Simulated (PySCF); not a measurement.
**BH2F− (SMILES [BH2-]F): ROCCSD(T)/STO-6G**

Aim: the energy change on altering one bond length of BH2F− at ROCCSD(T)/STO-6G, from 2 runs. Input form: a Python script.

The results are computed with PySCF 2.14.0.

**1. Starting point**

BH2F− has 4 atoms, charge -1, and is taken as a doublet. SMILES: `[BH2-]F`. Geometry: relaxed at GFN2-xTB.

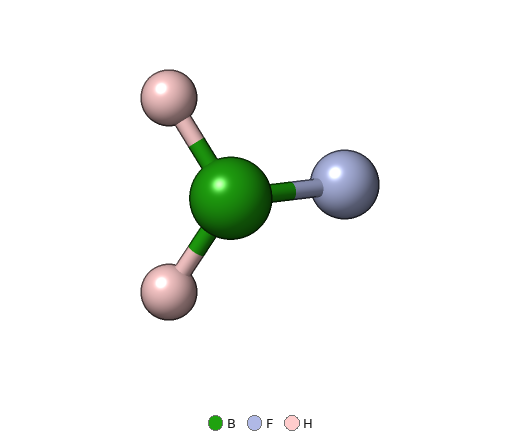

Viewed from a chosen angle; boron green, fluorine light blue, hydrogen pink.

**2. The energy at ROCCSD(T)/STO-6G**

run.py reads:

```python
# [BH2-]F
from pyscf import gto, scf, cc

mol = gto.M(
    atom='B -0.086340 0.304430 0.102380; F 1.031910 -0.468820 0.732960; H -1.140340 -0.333670 0.256190; H 0.194760 0.498060 -1.091520',
    verbose=3,
    basis='sto-6g',
    spin=1,
    max_memory=1860,
    charge=-1,
)

calc0 = scf.ROHF(mol)
calc0.conv_tol = 1e-10
calc0.kernel()
if not calc0.converged:
    calc0 = calc0.newton().run(calc0.mo_coeff, calc0.mo_occ)

mycc = cc.CCSD(calc0, frozen=2)
mycc.kernel()
e_t = mycc.ccsd_t()
e_final = mycc.e_tot + e_t
print('E(%s) = %.9f' % ('CCSD(T)', e_final))
```

Launch:

```bash
$ OMP_NUM_THREADS=1 python run.py
```

Standard output:

```text
converged SCF energy = -124.55181607301

WARN: RCCSD method does not support ROHF method. ROHF object is converted to UHF object and UCCSD method is called.

E(UCCSD) = -124.6145238841466  E_corr = -0.06270781113677763
UCCSD(T) correction = -0.0013065705071308
E(CCSD(T)) = -124.615830455
```

Run time: 0.97 s. Hardware: 1 thread of Arm Neoverse V1, shared host; peak memory 0.12 GiB.

**3. The distorted shape, same level**

start.xyz reads:

```xyz
4

B      0.440655     0.623477     0.025476
F      1.558905    -0.149773     0.656056
H     -1.140340    -0.333670     0.256190
H      0.721755     0.817107    -1.168424
```

job.py reads:

```python
from pyscf import gto, cc

mol = gto.M(
    atom='start.xyz',
    charge=-1,
    verbose=3,
    spin=1,
    max_memory=1860,
    basis='sto-6g',
)

myscf = mol.ROHF()
myscf.conv_tol = 1e-10
myscf.kernel()
if not myscf.converged:
    myscf = myscf.newton().run(myscf.mo_coeff, myscf.mo_occ)

mycc = cc.CCSD(myscf, frozen=2)
mycc.kernel()
e_t = mycc.ccsd_t()
e_final = mycc.e_tot + e_t
print('E = %.10f Eh' % e_final)
```

Launch:

```bash
$ OMP_NUM_THREADS=1 python job.py
```

Standard output:

```text
converged SCF energy = -124.449100582264

WARN: RCCSD method does not support ROHF method. ROHF object is converted to UHF object and UCCSD method is called.

E(UCCSD) = -124.5319479291419  E_corr = -0.08284734687843479
UCCSD(T) correction = -0.00230280266074228
E = -124.5342507318 Eh
```

Run time: 1 s. Hardware: 1 thread of Arm Neoverse V1, shared host; peak memory 0.12 GiB.

**4. Results**

At ROCCSD(T)/STO-6G, 2 core orbitals frozen:

| quantity | value |
| --- | --- |
| first shape: total energy | -124.61583 Eh |
| first shape: correlation energy (2 core orbitals frozen) | -64.0 mEh |
| first shape: (T) correction | -1.31 mEh |
| first shape: ⟨S²⟩ of the reference determinant | 0.750 |
| first shape: T1 diagnostic | 0.013 |
| distorted shape: total energy | -124.53425 Eh |
| distorted shape: correlation energy (2 core orbitals frozen) | -85.2 mEh |
| distorted shape: (T) correction | -2.30 mEh |
| distorted shape: ⟨S²⟩ of the reference determinant | 0.750 |
| distorted shape: T1 diagnostic | 0.019 |
| energy change with the B1–H3 bond stretched from 1.242 to 1.862 Å | 2.220 eV |

With the B1–H3 bond stretched from 1.242 to 1.862 Å the energy rises by 2.22 eV (51 kcal/mol). The first shape isn't relaxed at this level, so the change isn't measured from a minimum. The minimal basis adds a large error of its own. The triples (first shape) make up 2.0 % of the correlation energy. The HOMO (first shape) lies at positive energy, 10.93 eV: the electron is unbound at this level or held by a compact basis; values depend on the basis. Mulliken charges (distorted shape) of the mean-field density run from -0.43 on H3 to +0.00 on B1; they depend strongly on the basis. The triples (distorted shape) make up 2.7 % of the correlation energy. The HOMO (distorted shape) lies at positive energy, 9.44 eV: the electron is unbound at this level or held by a compact basis; values depend on the basis.
